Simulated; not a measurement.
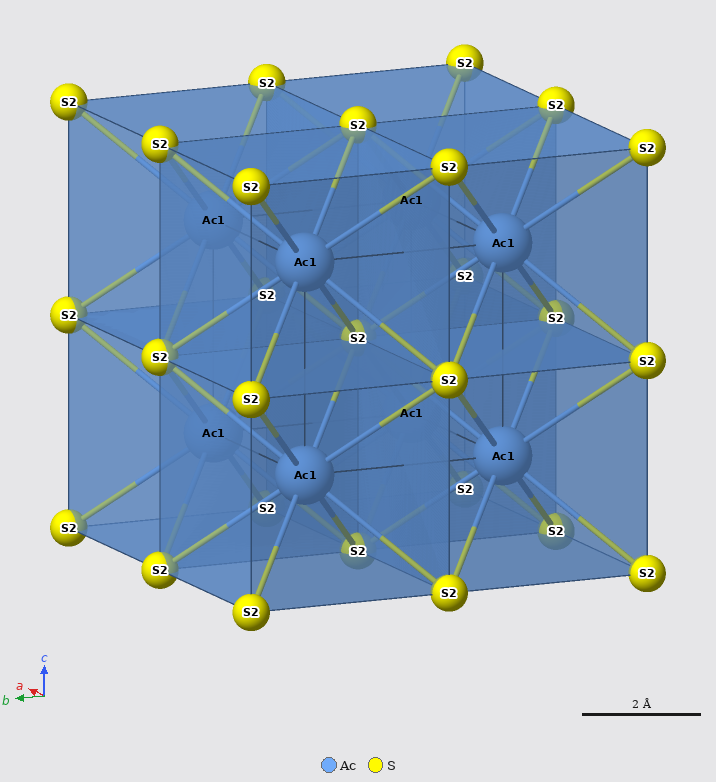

The structure (polyhedral view of the cell of the calculation, seen at an oblique angle; polyhedra are completed across the faces of the cell; atoms are numbered from 1 in the order of the input).

# What a change does: single-point calculation on AcS

System: AcS (Pm-3m, 2 atoms in the cell).
Method of the first run: DFT PBE, scalar-relativistic, plane waves, PAW, no spin polarisation.

The structure was built on a prototype by a generator; it need not be a known phase. Text and figures count atoms from 1; the logs count them from 0 in places.

## Input file, the first run
```yaml
crystal:
  lattice:
    - [3.7093267189, 0.0, 0.0]
    - [0.0, 3.7093267189, 0.0]
    - [0.0, 0.0, 3.7093267189]
  atoms:
    - { symbol: Ac, position: [0.0, 0.0, 0.0] }
    - { symbol: S, position: [0.5, 0.5, 0.5] }
basis:
  ecutwfc: 600
  ecutrho_ratio: 5
kpoints:
  mp_grid: { grid: [6, 6, 6] }
hamiltonian:
  xc: pbe
scf:
  occupations: { method: gaussian, width: 0.05 }
output:
  forces: true
  stress: true
  eigenvalues: true
```

Hardware: 2 threads of an x86-64 CPU, shared host.

## Output, shortened to warnings, some set-up lines, iterations and results (the first run)
```
Basis set: ecut = 600 eV, 1743 PW (Γ), exchange–correlation on 72×72×72 points (8 copies of the dense FFT grid, shifted against one another)
Symmetry: 48 space group operations
k-points: 20 of 216
Initial density: superposition of atomic densities (chi_scale 0.1, normalization cell, long waves kept (reshape's long-wave potential 0.00 eV rms))
[...]
SCF iter   1: F=—  HF=-16940.307403 eV  |F-HF|=—  |Δ(HF+E_count)|=         —  Δρ=3.23e-2  dr2=1.03e0  ethr=3.10e-3  ⟨swp⟩=10.6  Hψ=2577  notcnv=0
SCF iter   2: F=—  HF=-16940.027637 eV  |F-HF|=—  |Δ(HF+E_count)|=   2.80e-1  Δρ=1.15e-2  dr2=9.24e-2  ethr=3.10e-3  ⟨swp⟩=3.2  Hψ=723  notcnv=0  defer=6
SCF iter   3: F=—  HF=-16940.003427 eV  |F-HF|=—  |Δ(HF+E_count)|=   2.42e-2  Δρ=4.48e-3  dr2=8.87e-3  ethr=3.42e-4  ⟨swp⟩=3.3  Hψ=610  notcnv=0  defer=6
SCF iter   4: F=—  HF=-16940.003416 eV  |F-HF|=—  |Δ(HF+E_count)|=   1.07e-5  Δρ=6.23e-4  dr2=1.88e-4  ethr=3.29e-5  ⟨swp⟩=2.2  Hψ=644  notcnv=0  defer=6
SCF iter   5: F=—  HF=-16940.003466 eV  |F-HF|=—  |Δ(HF+E_count)|=   5.06e-5  Δρ=7.28e-5  dr2=3.00e-6  ethr=6.96e-7  ⟨swp⟩=2.1  Hψ=476  notcnv=0  defer=6
SCF iter   6: F=—  HF=-16940.003455 eV  |F-HF|=—  |Δ(HF+E_count)|=   1.14e-5  Δρ=1.58e-5  dr2=1.22e-7  ethr=1.11e-8  ⟨swp⟩=2.2  Hψ=500  notcnv=0  defer=6
SCF iter   7: F=-16940.003455 eV  HF=-16940.003455 eV  |F-HF|=4.33e-10  |Δ(HF+E_count)|=   6.15e-8  Δρ=1.68e-6  dr2=7.92e-10  ethr=3.70e-10  ⟨swp⟩=9.6  Hψ=2065  notcnv=0
SCF 1 converged in 7 iterations: F = -16940.003455 eV  dr2 = 7.92e-10
SCF converged after 7 iterations
Free energy (F): -16940.003455 eV
Harris-Foulkes:  -16940.003455 eV  (|F-HF|=4.33e-10)
Internal energy: -16940.001028 eV  (E = F + TS)
E sigma→0 (E₀):  -16940.002241 eV
Entropy (-TS):   -0.002427 eV (-1.214 meV/atom)
Fermi energy:    14.963342 eV
--- Per-component energies (eV) ---
  E_band       = -564.112920
  E_kinetic    = 506.038321
  E_local      = -3260.440318  (includes V_loc(G=0)·N_el)
  E_nonlocal   = 658.988364
  E_hartree    = 1143.043151
  E_xc         = -716.885764
  E_vxc        = -312.608992  (∫ρ·V_xc dr)
  E_paw        = -12251.552933  (= ΣΔE_a)
  E_vpaw       = -442.177959  (= ΣTr[D̂ρ^β])
  E_aug_tail   = 0.000638  (compensation charges beyond the density's cutoff)
  E_ewald      = -3019.192487
  E_smearing   = -0.002427  (= −TS)
  E_closure    = -0.000000  (closes the sum)
  Σ components = -16940.003455   (vs F -16940.003455, Δ=0.00e0)
--- Forces (eV/Å), atoms counted from 1 ---
  atom   1  Ac    -0.00000000     0.00000000     0.00000000
  atom   2  S      0.00000000     0.00000000     0.00000000
  max |Σ_I F_I| component: 1.25e-30 eV/Å
--- Stress (GPa, compression-positive) ---
        0.271421       0.000000       0.000000
        0.000000       0.271421      -0.000000
        0.000000       0.000000       0.271421
  P = ⅓ Tr σ = 0.2714 GPa (2.714 kbar)
```

For the second run the input was changed thus:
```diff
-    - [3.7093267189, 0.0, 0.0]
-    - [0.0, 3.7093267189, 0.0]
-    - [0.0, 0.0, 3.7093267189]
+    - [3.7043940978, 0.0, 0.0]
+    - [0.0, 3.7043940978, 0.0]
+    - [0.0, 0.0, 3.7043940978]
```

Predict how the results change.

With the same functional and potentials, the second run lies 0.26 meV per atom higher. The pressure goes from 0.27 to 0.55 GPa. The volume per atom goes from 25.52 to 25.42 Å³. The number of SCF iterations is the same.

## Output, shortened to warnings, some set-up lines, iterations and results (the second run)
```
Basis set: ecut = 600 eV, 1743 PW (Γ), exchange–correlation on 72×72×72 points (8 copies of the dense FFT grid, shifted against one another)
Symmetry: 48 space group operations
k-points: 20 of 216
Initial density: superposition of atomic densities (chi_scale 0.1, normalization cell, long waves kept (reshape's long-wave potential 0.00 eV rms))
[...]
SCF iter   1: F=—  HF=-16940.306698 eV  |F-HF|=—  |Δ(HF+E_count)|=         —  Δρ=3.23e-2  dr2=1.03e0  ethr=3.10e-3  ⟨swp⟩=10.1  Hψ=2529  notcnv=0
SCF iter   2: F=—  HF=-16940.027376 eV  |F-HF|=—  |Δ(HF+E_count)|=   2.79e-1  Δρ=1.15e-2  dr2=9.29e-2  ethr=3.10e-3  ⟨swp⟩=3.1  Hψ=719  notcnv=0  defer=6
SCF iter   3: F=—  HF=-16940.002922 eV  |F-HF|=—  |Δ(HF+E_count)|=   2.45e-2  Δρ=4.48e-3  dr2=8.81e-3  ethr=3.44e-4  ⟨swp⟩=3.2  Hψ=608  notcnv=0  defer=6
SCF iter   4: F=—  HF=-16940.002885 eV  |F-HF|=—  |Δ(HF+E_count)|=   3.72e-5  Δρ=6.26e-4  dr2=1.91e-4  ethr=3.26e-5  ⟨swp⟩=2.2  Hψ=644  notcnv=0  defer=6
SCF iter   5: F=—  HF=-16940.002930 eV  |F-HF|=—  |Δ(HF+E_count)|=   4.53e-5  Δρ=7.51e-5  dr2=3.22e-6  ethr=7.08e-7  ⟨swp⟩=2.1  Hψ=472  notcnv=0  defer=6
SCF iter   6: F=—  HF=-16940.002935 eV  |F-HF|=—  |Δ(HF+E_count)|=   4.60e-6  Δρ=1.62e-5  dr2=1.31e-7  ethr=1.19e-8  ⟨swp⟩=2.2  Hψ=516  notcnv=0  defer=6
SCF iter   7: F=-16940.002935 eV  HF=-16940.002935 eV  |F-HF|=4.26e-10  |Δ(HF+E_count)|=   5.96e-8  Δρ=1.89e-6  dr2=9.95e-10  ethr=3.70e-10  ⟨swp⟩=9.2  Hψ=2130  notcnv=0
SCF 1 converged in 7 iterations: F = -16940.002935 eV  dr2 = 9.95e-10
SCF converged after 7 iterations
Free energy (F): -16940.002935 eV
Harris-Foulkes:  -16940.002935 eV  (|F-HF|=4.26e-10)
Internal energy: -16940.000566 eV  (E = F + TS)
E sigma→0 (E₀):  -16940.001751 eV
Entropy (-TS):   -0.002368 eV (-1.184 meV/atom)
Fermi energy:    15.028113 eV
--- Per-component energies (eV) ---
  E_band       = -562.217419
  E_kinetic    = 506.214593
  E_local      = -3254.442210  (includes V_loc(G=0)·N_el)
  E_nonlocal   = 659.014098
  E_hartree    = 1140.943624
  E_xc         = -716.956515
  E_vxc        = -312.705367  (∫ρ·V_xc dr)
  E_paw        = -12251.562092  (= ΣΔE_a)
  E_vpaw       = -442.187358  (= ΣTr[D̂ρ^β])
  E_aug_tail   = 0.000658  (compensation charges beyond the density's cutoff)
  E_ewald      = -3023.212722
  E_smearing   = -0.002368  (= −TS)
  E_closure    = 0.000000  (closes the sum)
  Σ components = -16940.002935   (vs F -16940.002935, Δ=0.00e0)
--- Forces (eV/Å), atoms counted from 1 ---
  atom   1  Ac    -0.00000000     0.00000000     0.00000000
  atom   2  S      0.00000000     0.00000000     0.00000000
  max |Σ_I F_I| component: 2.10e-30 eV/Å
--- Stress (GPa, compression-positive) ---
        0.550186       0.000000       0.000000
        0.000000       0.550186       0.000000
        0.000000       0.000000       0.550186
  P = ⅓ Tr σ = 0.5502 GPa (5.502 kbar)
```

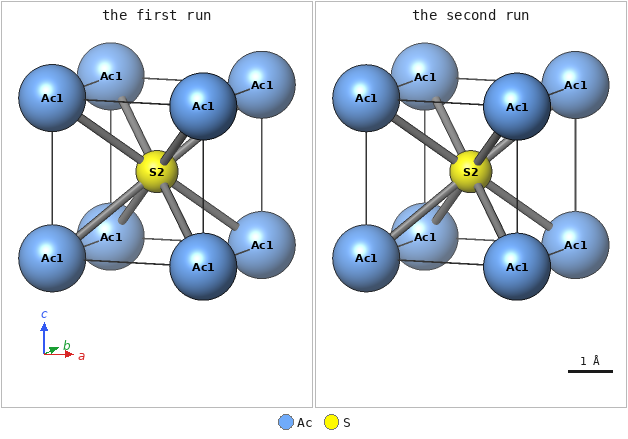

The two input geometries at one scale (ball-and-stick view of the cell of the calculation, seen slightly off an axis). No atom moves by more than 0.005 Å relative to the cell. The volume changes by −0.4 %, with a = b = c 3.709 → 3.704 Å (−0.1 %). Among the contacts that change: Ac1–S2 3.212 → 3.208 Å.

## The two runs side by side

| quantity | the first run | the second run |
| --- | --- | --- |
| outcome | converged | converged |
| free energy per atom (eV) | −8470.0017 | −8470.0015 |
| energy per atom, smearing taken to zero (eV) | −8470.0011 | −8470.0009 |
| gap on the mesh (eV) | 0.00 | 0.00 |
| pressure (GPa) | 0.27 | 0.55 |
| volume per atom (Å³) | 25.52 | 25.42 |
| largest force (eV/Å) | 0.000 | 0.000 |
| SCF iterations | 7 | 7 |
| irreducible k-points | 20 | 20 |
| plane waves at Γ | 1743 | 1743 |
| wall time (shared host) | 2.3 s | 3.2 s |

For both runs: Spin–orbit coupling is left out, which matters for Ac. The cell holds an odd number of electrons but the run has no spin polarisation, so it comes out as a metal.
